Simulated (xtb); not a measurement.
Geometry relaxation of C2H5OZn (part 1 of 4)

The run: geometry relaxation of C2H5OZn, multiplicity 2. Method and program: GFN2-xTB (xtb 6.7.1).

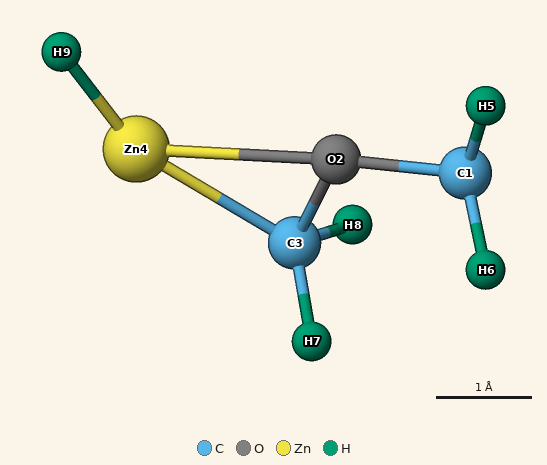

*The input geometry (ball-and-stick view, seen at a tilt; atoms are numbered from 1 in the order of the input). Sticks mark near contacts.*

Bond lengths as drawn: C–H 1.09 to 1.10 Å, C–O 1.41 to 1.45 Å, C–Zn 1.98 Å, H–Zn 1.51 Å and O–Zn 2.20 Å.

### Input file (coord)
```
$coord
     -1.358089473985      1.359468974056      1.832486320311  c
     -0.234703984679     -0.596756612896      0.424999405428  o
      1.173954560401      0.273235500360     -1.755687850606  c
      1.625183364439     -3.437260642604     -1.984439197992  zn
     -2.366806382049      0.486698963397      3.400429880435  h
      0.078574812262      2.658636787475      2.571614899436  h
      2.658674581997      1.568415991656     -1.119870598714  h
     -0.095487861077      1.350322699613     -2.986069633089  h
      1.211843569200     -6.096464347916     -1.049478300572  h
$end
```

### File .CHRG
```
0
```

### File .UHF
```
1
```

Launched with:
```bash
xtb coord --gfn 2 --ohess -P 1 > run.log
```

### What the program printed
```
* xtb version 6.7.1
   ID    Z sym.   atoms
    1    6 c      1, 3
    2    8 o      2
    3   30 zn     4
    4    1 h      5-9

           -------------------------------------------------
          |                Calculation Setup                |
           -------------------------------------------------

          program call               : xtb coord --gfn 2 --ohess -P 1
          coordinate file            : coord
          omp threads                :                     1

           -------------------------------------------------
          |                 G F N 2 - x T B                 |
           -------------------------------------------------

      * Hamiltonian:
        H0-scaling (s, p, d)           1.850000    2.230000    2.230000
        zeta-weighting                 0.500000
      * Dispersion:
        s8                             2.700000
        a1                             0.520000
        a2                             5.000000
        s9                             5.000000
      * Repulsion:
        kExp                           1.500000    1.000000
        rExp                           1.000000
      * Coulomb:
        alpha                          2.000000
        third order                    shell-resolved
        anisotropic                    true
        a3                             3.000000
        a5                             4.000000
        cn-shift                       1.200000
        cn-exp                         4.000000
        max-rad                        5.000000

          ...................................................
          :                      SETUP                      :
          :.................................................:
          :  # basis functions                  21          :
          :  # atomic orbitals                  21          :
          :  # shells                           13          :
          :  # electrons                        21          :
          :  max. iterations                   250          :
          :  Hamiltonian                  GFN2-xTB          :
          :  restarted?                      false          :
          :  GBSA solvation                  false          :
          :  PC potential                    false          :
          :  electronic temp.          300.0000000     K    :
          :  accuracy                    1.0000000          :
          :  -> integral cutoff          0.2500000E+02      :
          :  -> integral neglect         0.1000000E-07      :
          :  -> SCF convergence          0.1000000E-05 Eh   :
          :  -> wf. convergence          0.1000000E-03 e    :
          :  Broyden damping             0.4000000          :
          :  net charge                          0          :
          :  unpaired electrons                  1          :
          ...................................................

 iter      E             dE          RMSdq      gap      omega  full diag
   1    -11.2701672 -0.112702E+02  0.146E+01    1.98       0.0  T
   2    -11.3155812 -0.454141E-01  0.689E+00    4.34       1.0  T
   3    -11.2586545  0.569267E-01  0.593E+00    3.22       1.0  T
   4    -11.3988587 -0.140204E+00  0.122E+00    3.88       1.0  T
   5    -11.4024429 -0.358426E-02  0.420E-01    3.95       1.0  T
   6    -11.4033327 -0.889718E-03  0.167E-01    3.73       1.0  T
   7    -11.4033552 -0.225517E-04  0.480E-02    3.71       1.0  T
   8    -11.4033564 -0.117910E-05  0.178E-02    3.71       1.9  T
   9    -11.4033571 -0.754183E-06  0.506E-03    3.71       6.6  T
  10    -11.4033572 -0.794377E-07  0.993E-04    3.72      33.6  T
  11    -11.4033572  0.195040E-08  0.785E-04    3.71      42.5  T

   *** convergence criteria satisfied after 11 iterations ***

         #    Occupation            Energy/Eh            Energy/eV
      -------------------------------------------------------------
         1        2.0000           -0.7107396             -19.3402
       ...           ...                  ...                  ...
         5        2.0000           -0.5350594             -14.5597
         6        2.0000           -0.5218082             -14.1991
         7        2.0000           -0.4779274             -13.0051
         8        2.0000           -0.4609359             -12.5427
         9        2.0000           -0.4325674             -11.7708
        10        2.0000           -0.3819775             -10.3941
        11        1.0000           -0.3288304              -8.9479 (HOMO)
        12                         -0.1923077              -5.2330 (LUMO)
        13                         -0.0962745              -2.6198
        14                         -0.0167221              -0.4550
        15                          0.0869804               2.3669
        16                          0.1608143               4.3760
       ...                                ...                  ...
        21                          0.6970725              18.9683
      -------------------------------------------------------------
                  HL-Gap            0.1365227 Eh            3.7150 eV
             Fermi-level           -0.3079865 Eh           -8.3807 eV

 SCC (total)                   0 d,  0 h,  0 min,  0.002 sec
 SCC setup                      ...        0 min,  0.000 sec (  2.636%)
 Dispersion                     ...        0 min,  0.000 sec (  1.330%)
 classical contributions        ...        0 min,  0.000 sec (  0.648%)
 integral evaluation            ...        0 min,  0.000 sec ( 12.007%)
 iterations                     ...        0 min,  0.001 sec ( 55.144%)
 molecular gradient             ...        0 min,  0.000 sec ( 24.432%)
 printout                       ...        0 min,  0.000 sec (  3.445%)

         :::::::::::::::::::::::::::::::::::::::::::::::::::::
         ::                     SUMMARY                     ::
         :::::::::::::::::::::::::::::::::::::::::::::::::::::
         :: total energy             -11.317724606554 Eh    ::
         :: gradient norm              0.061559537880 Eh/a0 ::
         :: HOMO-LUMO gap              3.714972750517 eV    ::
         ::.................................................::
         :: SCC energy               -11.403354824178 Eh    ::
         :: -> isotropic ES            0.043367500800 Eh    ::
         :: -> anisotropic ES          0.000728355117 Eh    ::
         :: -> anisotropic XC          0.006091898782 Eh    ::
         :: -> dispersion             -0.004168049936 Eh    ::
         :: repulsion energy           0.085630217624 Eh    ::
         :: add. restraining           0.000000000000 Eh    ::
         :: total charge               0.000000000000 e     ::
         :::::::::::::::::::::::::::::::::::::::::::::::::::::

      -----------------------------------------------------------
     |                   =====================                   |
     |                        A N C O P T                        |
     |                   =====================                   |
     |               Approximate Normal Coordinate               |
     |                Rational Function Optimizer                |
      -----------------------------------------------------------
      -----------------------------------------------------------
     |                   =====================                   |
     |                        A N C O P T                        |
     |                   =====================                   |
     |               Approximate Normal Coordinate               |
     |                Rational Function Optimizer                |
      -----------------------------------------------------------

          ...................................................
          :                      SETUP                      :
          :.................................................:
          :   optimization level            normal          :
          :   max. optcycles                   200          :
          :   ANC micro-cycles                  20          :
          :   degrees of freedom                21          :
          :.................................................:
          :   RF solver                   davidson          :
          :   write xtbopt.log                true          :
          :   linear?                        false          :
          :   energy convergence         0.5000000E-05 Eh   :
          :   grad. convergence          0.1000000E-02 Eh/α :
          :   maxmium RF displ.          1.0000000          :
          :   Hlow (freq-cutoff)         0.1000000E-01      :
          :   Hmax (freq-cutoff)         5.0000000          :
          :   S6 in model hess.         20.0000000          :
          ...................................................

generating ANC from exact Hessian ...
Using Lindh-Hessian (1995)
 Shifting diagonal of input Hessian by    9.6112157373474064E-003
 Lowest  eigenvalues of input Hessian
    0.000000    0.000000    0.000000    0.000000    0.000000    0.000000
    0.010000    0.014329    0.016588    0.022734    0.035114    0.047656
    0.057028    0.087554    0.103225    0.118274    0.148843    0.171109
 Highest eigenvalues
    0.664351    0.802497    1.050200    1.065802    1.194697    1.472872

........................................................................
.............................. CYCLE    1 ..............................
........................................................................

 iter      E             dE          RMSdq      gap      omega  full diag
   1    -11.4033572 -0.114034E+02  0.304E-04    3.72       0.0  T
   2    -11.4033572 -0.259595E-09  0.198E-04    3.72     168.6  T
   3    -11.4033572 -0.181867E-09  0.140E-04    3.72     237.5  T
     SCC iter.                  ...        0 min,  0.000 sec
     gradient                   ...        0 min,  0.000 sec
 * total energy  :   -11.3177246 Eh     change       -0.4432689E-08 Eh
   gradient norm :     0.0615603 Eh/α   predicted     0.0000000E+00 (-100.00%)
   displ. norm   :     0.2573449 α      lambda       -0.1024890E-01
   maximum displ.:     0.1379579 α      in ANC's #10, #11, #9, ...

........................................................................
.............................. CYCLE    2 ..............................
........................................................................

 iter      E             dE          RMSdq      gap      omega  full diag
   1    -11.4106130 -0.114106E+02  0.456E-01    3.23       0.0  T
   2    -11.4106776 -0.646191E-04  0.261E-01    3.15       1.0  T
   3    -11.4106689  0.869540E-05  0.777E-02    3.17       1.0  T
   4    -11.4106860 -0.171108E-04  0.192E-02    3.15       1.7  T
   5    -11.4106873 -0.128185E-05  0.995E-03    3.15       3.4  T
   6    -11.4106874 -0.146202E-06  0.305E-03    3.15      10.9  T
   7    -11.4106875 -0.702988E-07  0.767E-04    3.15      43.5  T
   8    -11.4106875 -0.348971E-09  0.228E-04    3.15     146.1  T
     SCC iter.                  ...        0 min,  0.001 sec
     gradient                   ...        0 min,  0.000 sec
 * total energy  :   -11.3241058 Eh     change       -0.6381210E-02 Eh
   gradient norm :     0.0329749 Eh/α   predicted    -0.5463824E-02 ( -14.38%)
   displ. norm   :     0.1309808 α      lambda       -0.2438132E-02
   maximum displ.:     0.0827414 α      in ANC's #4, #16, #2, ...

........................................................................
.............................. CYCLE    3 ..............................
........................................................................

 iter      E             dE          RMSdq      gap      omega  full diag
   1    -11.4166633 -0.114167E+02  0.252E-01    2.90       0.0  T
   2    -11.4167024 -0.390575E-04  0.138E-01    2.85       1.0  T
   3    -11.4167013  0.111224E-05  0.517E-02    2.87       1.0  T
   4    -11.4167048 -0.355397E-05  0.124E-02    2.86       2.7  T
   5    -11.4167057 -0.922774E-06  0.468E-03    2.85       7.1  T
   6    -11.4167058 -0.313241E-07  0.226E-03    2.86      14.7  T
   7    -11.4167058 -0.123131E-07  0.531E-04    2.85      62.8  T
   8    -11.4167058 -0.586493E-09  0.211E-04    2.85     158.0  T
     SCC iter.                  ...        0 min,  0.001 sec
     gradient                   ...        0 min,  0.000 sec
 * total energy  :   -11.3257414 Eh     change       -0.1635547E-02 Eh
   gradient norm :     0.0127667 Eh/α   predicted    -0.1239980E-02 ( -24.19%)
   displ. norm   :     0.1128041 α      lambda       -0.7023471E-03
   maximum displ.:     0.0933784 α      in ANC's #4, #16, #5, ...

........................................................................
.............................. CYCLE    4 ..............................
........................................................................

 iter      E             dE          RMSdq      gap      omega  full diag
   1    -11.4197497 -0.114197E+02  0.222E-01    2.73       0.0  T
   2    -11.4197625 -0.127799E-04  0.127E-01    2.70       1.0  T
   3    -11.4197566  0.590200E-05  0.405E-02    2.70       1.0  T
   4    -11.4197632 -0.661041E-05  0.118E-02    2.70       2.8  T
   5    -11.4197642 -0.103682E-05  0.341E-03    2.70       9.8  T
   6    -11.4197642 -0.327481E-07  0.114E-03    2.70      29.2  T
   7    -11.4197642 -0.252408E-08  0.379E-04    2.70      87.9  T
   8    -11.4197642 -0.132657E-09  0.935E-05    2.70     356.6  T
     SCC iter.                  ...        0 min,  0.001 sec
     gradient                   ...        0 min,  0.000 sec
 * total energy  :   -11.3261831 Eh     change       -0.4417618E-03 Eh
   gradient norm :     0.0037588 Eh/α   predicted    -0.3556425E-03 ( -19.49%)
   displ. norm   :     0.1207366 α      lambda       -0.2227512E-03
   maximum displ.:     0.0813507 α      in ANC's #4, #2, #1, ...

........................................................................
.............................. CYCLE    5 ..............................
........................................................................

 iter      E             dE          RMSdq      gap      omega  full diag
   1    -11.4198412 -0.114198E+02  0.254E-01    2.62       0.0  T
   2    -11.4198461 -0.495321E-05  0.151E-01    2.60       1.0  T
   3    -11.4198267  0.194402E-04  0.534E-02    2.60       1.0  T
   4    -11.4198483 -0.216084E-04  0.672E-03    2.60       5.0  T
   5    -11.4198486 -0.303534E-06  0.275E-03    2.60      12.1  T
   6    -11.4198486 -0.167534E-07  0.747E-04    2.60      44.6  T
   7    -11.4198486 -0.174034E-08  0.250E-04    2.60     133.2  T
     SCC iter.                  ...        0 min,  0.001 sec
     gradient                   ...        0 min,  0.000 sec
 * total energy  :   -11.3263114 Eh     change       -0.1282663E-03 Eh
   gradient norm :     0.0076151 Eh/α   predicted    -0.1129995E-03 ( -11.90%)
   displ. norm   :     0.0674125 α      lambda       -0.1022145E-03
   maximum displ.:     0.0528749 α      in ANC's #4, #5, #2, ...

........................................................................
.............................. CYCLE    6 ..............................
........................................................................

 iter      E             dE          RMSdq      gap      omega  full diag
   1    -11.4203385 -0.114203E+02  0.121E-01    2.58       0.0  T
   2    -11.4203406 -0.208345E-05  0.737E-02    2.57       1.0  T
   3    -11.4203308  0.975823E-05  0.395E-02    2.56       1.0  T
   4    -11.4203423 -0.114923E-04  0.458E-03    2.57       7.3  T
   5    -11.4203424 -0.748397E-07  0.233E-03    2.56      14.3  T
   6    -11.4203424 -0.137090E-07  0.695E-04    2.57      47.9  T
   7    -11.4203424 -0.514046E-09  0.248E-04    2.56     134.7  T
     SCC iter.                  ...        0 min,  0.001 sec
     gradient                   ...        0 min,  0.000 sec
 * total energy  :   -11.3263773 Eh     change       -0.6585678E-04 Eh
   gradient norm :     0.0030429 Eh/α   predicted    -0.5134016E-04 ( -22.04%)
   displ. norm   :     0.0819375 α      lambda       -0.7115507E-04
   maximum displ.:     0.0555866 α      in ANC's #2, #4, #5, ...

........................................................................
.............................. CYCLE    7 ..............................
........................................................................
```

Timing: the xtb run behind this (9 atoms in its input) took 0.097 s (wall time) on one thread of AMD EPYC 9R45 (Zen 5). The host was shared with other jobs.
